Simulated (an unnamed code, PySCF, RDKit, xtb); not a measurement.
**CF4: a search for the lowest isomer**

Task: start from the formula CF4, draw up candidate structures, narrow them down in stages, and characterise the one that lies lowest at 298.15 K.

Plan: many cheap relaxations first (GFN2-xTB), then density-functional screening, relaxation at BLYP-D3(BJ)/def2-SVP, vibrations and a final energy. The numbers are computed, not measured.

### 1 Drawing up candidates

A program enumerates the bonding patterns with one Lewis structure each (two rings at most, one unusual centre or charged pair), with their diastereomers. O–O, O–halogen and N–halogen bonds and N–N–N chains are not drawn. That gives 1 candidate.

```
label     SMILES     spin
 c715  FC(F)(F)F  singlet
```

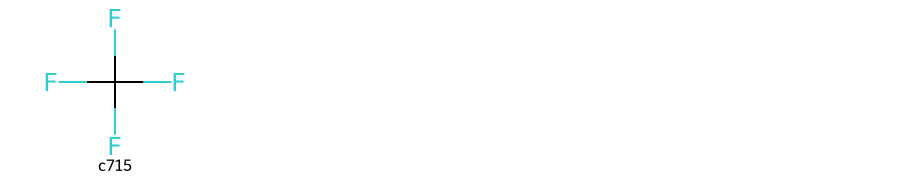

Structural formulas of the candidates.

Candidates are built by distance geometry, with a force field where one applies, in up to four conformers (letters a to d). 16 starts with atoms placed at random are added, to find patterns that the rules miss.

### 2 Search with GFN2-xTB

All 17 starts are relaxed the same way. One of them, c940 (atoms placed at random), in full:

start.xyz

```xyz
5
c940
C     -0.552180     0.266100    -0.165140
F      1.288720     0.833400    -1.333880
F     -0.488270     0.739330    -1.617020
F      0.552150     1.106250    -0.686130
F     -1.024750    -1.374170    -0.623820
```

Command:

```console
$ xtb start.xyz --gfn 2 --opt
```

Standard output, shortened:

```text
* xtb version 6.7.1
[...]
          :  # basis functions                  20          :
[...]
          :  # electrons                        32          :
[...]
          :  Hamiltonian                  GFN2-xTB          :
[...]
          :  net charge                          0          :
          :  unpaired electrons                  0          :
[...]
   *** convergence criteria satisfied after 13 iterations ***
[...]
   *** GEOMETRY OPTIMIZATION CONVERGED AFTER 31 ITERATIONS ***
[...]
   *** convergence criteria satisfied after 3 iterations ***
[...]
         ::                     SUMMARY                     ::
         :::::::::::::::::::::::::::::::::::::::::::::::::::::
         :: total energy             -20.903961862938 Eh    ::
         :: gradient norm              0.000952528585 Eh/a0 ::
         :: HOMO-LUMO gap              0.497119838276 eV    ::
         ::.................................................::
         :: SCC energy               -20.953436480199 Eh    ::
         :: -> isotropic ES            0.060989187787 Eh    ::
         :: -> anisotropic ES          0.006486809328 Eh    ::
         :: -> anisotropic XC         -0.015089924533 Eh    ::
         :: -> dispersion             -0.001427411675 Eh    ::
         :: repulsion energy           0.049474617261 Eh    ::
         :: add. restraining           0.000000000000 Eh    ::
         :: total charge              -0.000000000000 e     ::
         :::::::::::::::::::::::::::::::::::::::::::::::::::::
[...]
        16        1.9999           -0.4448822             -12.1059 (HOMO)
        17        0.0002           -0.4266134             -11.6087 (LUMO)
[...]
     #   Z          covCN         q      C6AA      α(0)
     1   6 C        2.354     0.467    19.977     7.271
     2   9 F        0.019    -0.332    13.136     4.222
     3   9 F        0.787    -0.073    10.003     3.736
     4   9 F        0.806     0.011     9.267     3.596
     5   9 F        0.787    -0.073    10.006     3.736
[...]
     #   Z sym  total        # sym  WBO       # sym  WBO       # sym  WBO
 ---------------------------------------------------------------------------
     1   6 C    3.770 --     4 F    1.133     3 F    1.059     5 F    1.059
                             2 F    0.520
     2   9 F    0.890 --     1 C    0.520     4 F    0.162     3 F    0.104
                             5 F    0.104
     3   9 F    1.302 --     1 C    1.059     2 F    0.104
     4   9 F    1.445 --     1 C    1.133     2 F    0.162
     5   9 F    1.301 --     1 C    1.059     2 F    0.104
 ---------------------------------------------------------------------------
[...]
molecular dipole:
                 x           y           z       tot (Debye)
 q only:       -1.610      -0.304       0.625
   full:       -1.585      -0.291       0.630       4.397
molecular quadrupole (traceless):
[...]
          | TOTAL ENERGY              -20.903961862938 Eh   |
          | GRADIENT NORM               0.000952528585 Eh/α |
          | HOMO-LUMO GAP               0.497119838276 eV   |
           -------------------------------------------------
[...]
```

### 3 What the search left

9 of the 17 relaxations converged; 4 ended on a minimum already found. 5 distinct structures remain:

```
label             start          SMILES after     spin  energy (kcal/mol)        note
c715a  drawn and random             FC(F)(F)F  singlet                0.0            
 c113            random  [F].[F][C]([F])[F] ‡  singlet              109.6  fell apart
 c436            random              FF.F[C]F  singlet              171.0  fell apart
 c196            random              FF.F[C]F  singlet              171.1  fell apart
 c636            random              FF.F[C]F  singlet              171.5  fell apart
```

‡ marks the bonded skeleton alone, with all bonds drawn single: no Lewis structure was assigned that passes a check against the bond lengths.

### 4 Second filter: single points

A choice of the minima (the low ones first, few conformers of a pattern, up to a cap) and the lowest that fell apart get a single point at r2SCAN-D4/def2-SVP on the tight-binding geometry, and one at HF/STO-3G for comparison. The lowest singlets are also tried as triplets at the same geometry (label ending in t). The first, c715a:

input.yaml

```yaml
crystal:
  periodic: [false, false, false]
  atoms:
    - symbol: C
      position_ang: [-1.334417, 0.519576, -1.661881]
    - symbol: F
      position_ang: [-2.174813, 0.580665, -0.653469]
    - symbol: F
      position_ang: [-0.197743, 0.002175, -1.253659]
    - symbol: F
      position_ang: [-1.843164, -0.233880, -2.610913]
    - symbol: F
      position_ang: [-1.122127, 1.729387, -2.129541]
basis:
  gaussian:
    orbitals: def2-SVP
hamiltonian:
  xc: r2scan
  dispersion: d4
scf:
  lower_state_search: "off"
```

Command:

```console
$ dft run input.yaml --threads 1 --pin off --max-ram 2610MiB --events-out events.jsonl --progress --plain --runs-dir runs
```

Standard output:

```text
Warning: RAYON_NUM_THREADS=1 ignored (pool sized by the plan → 1); use --threads N
Functional definition: r2SCAN
  name "r2SCAN"
  parameter k0 = 0.174
  parameter k1 = 0.065
  parameter a1 = 4.9479
  exchange = r2scan_x(k0 = k0, k1 = k1, a1 = a1)
  correlation = r2scan_c
these checks for a lower state are left out or cut short: stability, starts, cluster_reference, orbital_swaps, neighbouring_geometries, increment
750 factors; their error is unknown
mean field evaluation 1: about -11888.2191 eV, gradient 4.2e1 eV
mean field evaluation 2: about -11884.8830 eV, gradient 6.4e1 eV
mean field evaluation 4: about -11890.6848 eV, gradient 5.6e-1 eV
mean field evaluation 8: about -11890.6377 eV, gradient 8.8e-3 eV
mean field -11890.63771104 eV, -436.9728761171 hartree, gradient 3.8e-6 eV, S^2 0.000000; 0 other end points of the search recorded, 0 dependent functions left out
reference -11890.63771360 eV, -436.9728762112 hartree; 21, 21 occupied and 49, 49 virtual orbitals, 750 factors
Total energy: -11890.65165176 eV, -436.9733884289 hartree
Checks for a lower state left out: stability, starts, cluster_reference, orbital_swaps, neighbouring_geometries, increment
```

Run time: 3.3 s. Hardware: 1 thread of AMD EPYC (Zen 3), shared host.

Relative energies in kcal/mol, each column from its lowest structure that stays in one piece:

```
 label                SMILES     spin  GFN2-xTB  HF/STO-3G  r2SCAN-D4/def2-SVP
 c715a             FC(F)(F)F  singlet       0.0        0.0                 0.0
  c113  [F].[F][C]([F])[F] ‡  singlet     109.6      235.7               140.1
c715at             FC(F)(F)F  triplet         –          –               332.6
```

‡ marks the bonded skeleton alone, with all bonds drawn single: no Lewis structure was assigned that passes a check against the bond lengths.

### 5 Relaxing the best candidates

2 candidates are relaxed at BLYP-D3(BJ)/def2-SVP (chosen among the lowest in one piece, with other spins of them). The first, c715a:

input.yaml

```yaml
crystal:
  periodic: [false, false, false]
  atoms:
    - {symbol: C, position_ang: [-1.334417, 0.519576, -1.661881]}
    - {symbol: F, position_ang: [-2.174813, 0.580665, -0.653469]}
    - {symbol: F, position_ang: [-0.197743, 0.002175, -1.253659]}
    - {symbol: F, position_ang: [-1.843164, -0.233880, -2.610913]}
    - {symbol: F, position_ang: [-1.122127, 1.729387, -2.129541]}
basis:
  gaussian:
    orbitals: def2-SVP
hamiltonian:
  xc: {name: BLYP}
  dispersion: d3bj
scf:
  lower_state_search: "off"
relax:
  f_tol: 0.003
```

Command:

```console
$ dft run input.yaml --threads 1 --pin off --max-ram 2610MiB --events-out events.jsonl --progress --plain --runs-dir runs
```

Standard output, shortened:

```text
Warning: RAYON_NUM_THREADS=1 ignored (pool sized by the plan → 1); use --threads N
[...]
Functional definition: BLYP
  name "BLYP"
[...]
750 factors; their error is unknown
[...]
mean field -11894.40007142 eV, -437.1111403106 hartree, gradient 7.2e-6 eV, S^2 0.000000; 0 other end points of the search recorded, 0 dependent functions left out
[...]
reference -11894.40021739 eV, -437.1111456751 hartree; 21, 21 occupied and 49, 49 virtual orbitals, 750 factors
relax step   1: F+E_penalty+E_count = -11894.50291845 eV  Δ(F+E_penalty+E_count) = +0.000e0 eV  max|allowed force component| = 1.373e0 eV/Å  Δτ_max = 0.0000 Å  (11 SCF iters, accepted)
[...]
relax step   3: F+E_penalty+E_count = -11894.57888129 eV  Δ(F+E_penalty+E_count) = -1.172e-2 eV  max|allowed force component| = 2.748e-2 eV/Å  Δτ_max = 0.0099 Å  (17 SCF iters, accepted)
[...]
relax step   4: F+E_penalty+E_count = -11894.57891659 eV  Δ(F+E_penalty+E_count) = -3.530e-5 eV  max|allowed force component| = 1.841e-4 eV/Å  Δτ_max = 0.0006 Å  (10 SCF iters, accepted)
Total energy: -11894.57906176 eV, -437.1177180843 hartree
Atom 0 at    -1.334451     0.519582    -1.661890 Å, force    -0.000153     0.000173    -0.000184 eV/Å
Atom 1 at    -2.191616     0.582077    -0.633467 Å, force     0.000053     0.000010    -0.000025 eV/Å
Atom 2 at    -0.174961    -0.008234    -1.245628 Å, force     0.000033    -0.000057     0.000003 eV/Å
Atom 3 at    -1.853183    -0.248822    -2.629759 Å, force     0.000087     0.000006     0.000104 eV/Å
Atom 4 at    -1.118053     1.753320    -2.138719 Å, force    -0.000020    -0.000132     0.000102 eV/Å
Dipole moment:     0.000006    -0.000007     0.000007 e Å
Checks for a lower state left out: stability, starts, cluster_reference, orbital_swaps, neighbouring_geometries, increment
```

Run time: 9.3 s. Hardware: 1 thread of AMD EPYC (Zen 3), shared host.

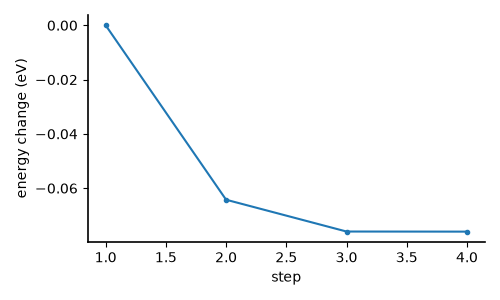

Energy along the run, all evaluated steps.

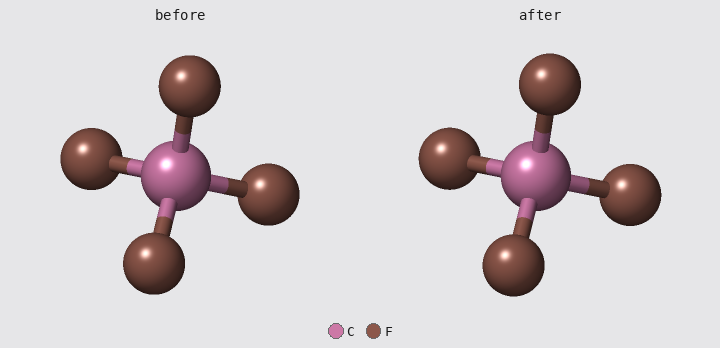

Before and after, at one scale.

After the run. Bond lengths: C1–F2 1.340 Å, C1–F3 1.340 Å, C1–F4 1.340 Å, C1–F5 1.340 Å. Angles: F2–C1–F3 109.5°, F2–C1–F4 109.5°, F2–C1–F5 109.5°, F3–C1–F4 109.5°, F3–C1–F5 109.5°, F4–C1–F5 109.5°.

### 6 The relaxed candidates

```
 label     spin  r2SCAN-D4/def2-SVP (kcal/mol)  BLYP-D3(BJ)/def2-SVP, relaxed (kcal/mol)     time                       note
 c715a  singlet                            0.0                                       0.0    9.3 s                           
c715at  triplet                          332.6                                     130.2  6.8 min  fell apart (F[C](F)F.[F])
```

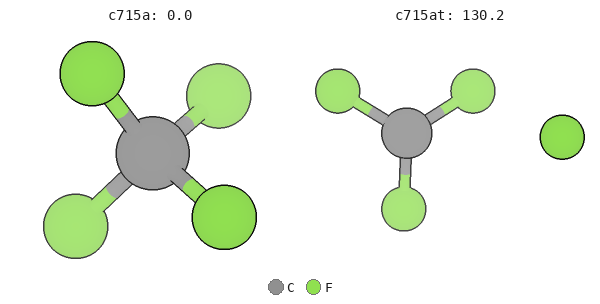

The relaxed structures, with energies at BLYP-D3(BJ)/def2-SVP in kcal/mol.

### 7 Harmonic analysis of the finalists

The lowest few in one piece go on as finalists (c715at drops out). Harmonic vibrations at BLYP-D3(BJ)/def2-SVP test each finalist and give the zero-point energy and the thermal terms. The first, c715a:

input.yaml

```yaml
basis:
  gaussian:
    orbitals: def2-SVP
crystal:
  periodic: [false, false, false]
  atoms:
    - {symbol: C, position_ang: [-1.334451, 0.519582, -1.661890]}
    - {symbol: F, position_ang: [-2.191616, 0.582077, -0.633467]}
    - {symbol: F, position_ang: [-0.174961, -0.008234, -1.245628]}
    - {symbol: F, position_ang: [-1.853183, -0.248822, -2.629759]}
    - {symbol: F, position_ang: [-1.118053, 1.753320, -2.138719]}
phonons: {}
scf:
  lower_state_search: off
hamiltonian:
  xc: {name: BLYP}
  dispersion: d3bj
```

Command:

```console
$ dft run input.yaml --threads 1 --pin off --max-ram 2610MiB --events-out events.jsonl --progress --plain --runs-dir runs
```

Standard output, shortened:

```text
Warning: RAYON_NUM_THREADS=1 ignored (pool sized by the plan → 1); use --threads N
[... 2 set-up lines as earlier in the session ...]
[...]
750 factors; their error is unknown
[...]
mean field -11894.47648663 eV, -437.1139485179 hartree, gradient 7.0e-7 eV, S^2 0.000000; 0 other end points of the search recorded, 0 dependent functions left out
[...]
reference -11894.47663180 eV, -437.1139538527 hartree; 21, 21 occupied and 49, 49 virtual orbitals, 750 factors
[...]
750 factors; their error is unknown
mean field -11894.47631751 eV, -437.1139423030 hartree, gradient 1.3e-6 eV, S^2 0.000000; 0 other end points of the search recorded, 0 dependent functions left out
[...]
reference -11894.47646268 eV, -437.1139476378 hartree; 21, 21 occupied and 49, 49 virtual orbitals, 750 factors
[...]
750 factors; their error is unknown
[...]
mean field -11894.47645475 eV, -437.1139473462 hartree, gradient 2.2e-6 eV, S^2 0.000000; 0 other end points of the search recorded, 0 dependent functions left out
[...]
reference -11894.47659991 eV, -437.1139526807 hartree; 21, 21 occupied and 49, 49 virtual orbitals, 750 factors
Total energy: -11894.57906176 eV, -437.1177180843 hartree
Atom 0 at    -1.334451     0.519582    -1.661890 Å, force    -0.000048     0.000074    -0.000230 eV/Å
Atom 1 at    -2.191616     0.582077    -0.633467 Å, force     0.000011     0.000025     0.000015 eV/Å
Atom 2 at    -0.174961    -0.008234    -1.245628 Å, force    -0.000007    -0.000030     0.000001 eV/Å
Atom 3 at    -1.853183    -0.248822    -2.629759 Å, force     0.000077     0.000033     0.000117 eV/Å
Atom 4 at    -1.118053     1.753320    -2.138719 Å, force    -0.000033    -0.000102     0.000097 eV/Å
Dipole moment:     0.000002    -0.000003     0.000009 e Å
Vibrations: 415.53 415.53 599.41 599.41 599.41 866.80 1226.67 1226.68 1226.70 cm⁻¹, zero-point energy 0.444865 eV
Checks for a lower state left out: stability, starts, cluster_reference, orbital_swaps, neighbouring_geometries, increment
```

Run time: 80 s. Hardware: 1 thread of AMD EPYC (Zen 3), shared host.

### 8 Zero-point energy and free-energy terms

At 298.15 K and 1 atm, ideal gas, rigid rotor and harmonic oscillator:

```
label     SMILES     spin  point group  lowest mode (cm⁻¹)  zero-point (kcal/mol)  G − E (kcal/mol)
c715a  FC(F)(F)F  singlet           Td                 416                   10.3              -5.4
```

### 9 Last filter: a higher level

Each finalist gets a single point at CCSD(T)/def2-TZVPP.

c715a, CCSD(T)/def2-TZVPP:

input.yaml

```yaml
crystal:
  periodic: [false, false, false]
  atoms:
    - symbol: C
      position_ang: [-1.334451, 0.519582, -1.661890]
    - symbol: F
      position_ang: [-2.191616, 0.582077, -0.633467]
    - symbol: F
      position_ang: [-0.174961, -0.008234, -1.245628]
    - symbol: F
      position_ang: [-1.853183, -0.248822, -2.629759]
    - symbol: F
      position_ang: [-1.118053, 1.753320, -2.138719]
basis:
  gaussian: {orbitals: def2-TZVPP}
correlation: {method: ccsd_t, frozen_orbitals: {F: 1, C: 1}}
```

Command:

```console
$ dft run input.yaml --threads 1 --pin off --max-ram 2610MiB --events-out events.jsonl --progress --plain --runs-dir runs
```

Standard output, shortened:

```text
Warning: RAYON_NUM_THREADS=1 ignored (pool sized by the plan → 1); use --threads N
Functional definition: HF
  name "HF"
[...]
1046 factors; integrals over basis functions are off by at most 9.0e-4 eV
[...]
mean field -11859.61854992 eV, -435.8329429715 hartree, gradient 2.0e-6 eV, S^2 0.000000; 0 other end points of the search recorded, 0 dependent functions left out
5 core orbitals not correlated: weight in the atoms' cores, before any rotation towards them, 1.000 or more for the frozen orbitals, at most 0.000 for the correlated occupied ones
reference -11859.61854992 eV, -435.8329429715 hartree; 16, 16 occupied and 134, 134 virtual orbitals, 1046 factors
second order -31.23473554 eV of doubles, -0.00000000 eV of singles
cycle   1  -30.55950321 eV  change    6.8e-1 eV  update   1.0e-1
[...]
cycle   9  -31.26230248 eV  change   -2.0e-6 eV  update   4.7e-6
perturbative correction -0.97078050 eV, -0.0356755254 hartree
Total energy: -11891.85163291 eV, -437.0174869229 hartree
```

Run time: 88 s. Hardware: 1 thread of AMD EPYC (Zen 3), shared host; peak memory 0.94 GiB.

### 10 The ranking

Energies in kcal/mol from c715a; G adds the thermal terms to the CCSD(T)/def2-TZVPP energy. The columns left of the relaxed level are at the tight-binding geometries.

```
label     SMILES     spin  GFN2-xTB  HF/STO-3G  r2SCAN-D4/def2-SVP  BLYP-D3(BJ)/def2-SVP  HF/def2-TZVPP  MP2/def2-TZVPP  CCSD(T)/def2-TZVPP    G  share at equilibrium     T1
c715a  FC(F)(F)F  singlet       0.0        0.0                 0.0                   0.0            0.0             0.0                 0.0  0.0               100.0 %  0.012
```

Lowest found: c715a, `FC(F)(F)F`, a singlet of point group Td. Bond lengths: C1–F2 1.340 Å, C1–F3 1.340 Å, C1–F4 1.340 Å, C1–F5 1.340 Å. Angles: F2–C1–F3 109.5°, F2–C1–F4 109.5°, F2–C1–F5 109.5°, F3–C1–F4 109.5°, F3–C1–F5 109.5°, F4–C1–F5 109.5°.

```xyz
5

C    -1.3345    0.5196   -1.6619
F    -2.1916    0.5821   -0.6335
F    -0.1750   -0.0082   -1.2456
F    -1.8532   -0.2488   -2.6298
F    -1.1181    1.7533   -2.1387
```

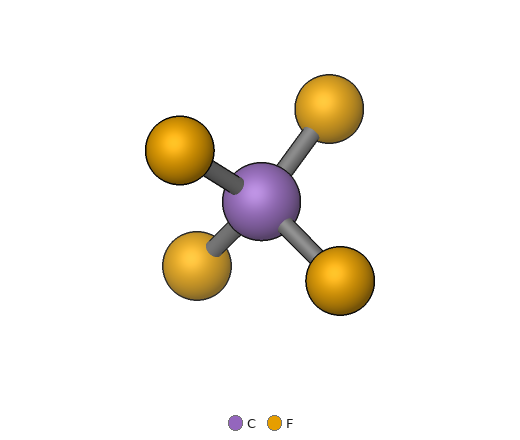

The lowest structure found, seen from a chosen angle (carbon purple, fluorine amber).

### 11 Density, orbitals and dipole (PBE0/def2-TZVPD)

input.yaml

```yaml
crystal:
  periodic: [false, false, false]
  atoms:
    - {symbol: C, position_ang: [-1.334451, 0.519582, -1.661890]}
    - {symbol: F, position_ang: [-2.191616, 0.582077, -0.633467]}
    - {symbol: F, position_ang: [-0.174961, -0.008234, -1.245628]}
    - {symbol: F, position_ang: [-1.853183, -0.248822, -2.629759]}
    - {symbol: F, position_ang: [-1.118053, 1.753320, -2.138719]}
basis:
  gaussian:
    orbitals: def2-TZVPD
hamiltonian:
  xc: pbe0
output:
  forces: true
  orbitals: {seedname: orbitals}
```

Command:

```console
$ dft run input.yaml --threads 1 --pin off --max-ram 2610MiB --events-out events.jsonl --progress --plain --runs-dir runs
```

Standard output, shortened:

```text
Warning: RAYON_NUM_THREADS=1 ignored (pool sized by the plan → 1); use --threads N
Functional definition: PBE0
  name "PBE0"
[...]
962 factors; their error is unknown
[...]
mean field -11898.80859764 eV, -437.2731506611 hartree, gradient 8.4e-6 eV, S^2 0.000000; 0 other end points of the search recorded, 0 dependent functions left out
[...]
reference -11898.80863541 eV, -437.2731520493 hartree; 21, 21 occupied and 176, 176 virtual orbitals, 962 factors
Total energy: -11898.80863541 eV, -437.2731520493 hartree
Atom 0 at    -1.334451     0.519582    -1.661890 Å, force    -0.000047     0.000073    -0.000225 eV/Å
Atom 1 at    -2.191616     0.582077    -0.633467 Å, force     0.778646    -0.056743    -0.934192 eV/Å
Atom 2 at    -0.174961    -0.008234    -1.245628 Å, force    -1.053275     0.479434    -0.378127 eV/Å
Atom 3 at    -1.853183    -0.248822    -2.629759 Å, force     0.471280     0.698037     0.879307 eV/Å
Atom 4 at    -1.118053     1.753320    -2.138719 Å, force    -0.196605    -1.120801     0.433237 eV/Å
Dipole moment:     0.000002    -0.000003     0.000009 e Å
```

Run time: 17 s. Hardware: 1 thread of AMD EPYC (Zen 3), shared host; peak memory 0.39 GiB.

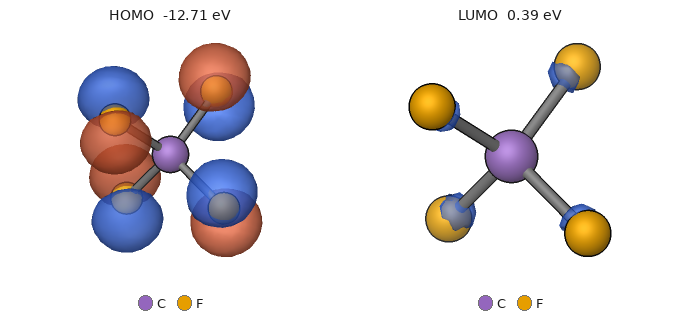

Frontier orbitals of this run, surfaces at ±0.2 Å^-3/2.

(Part 1 of 2 ends here.)
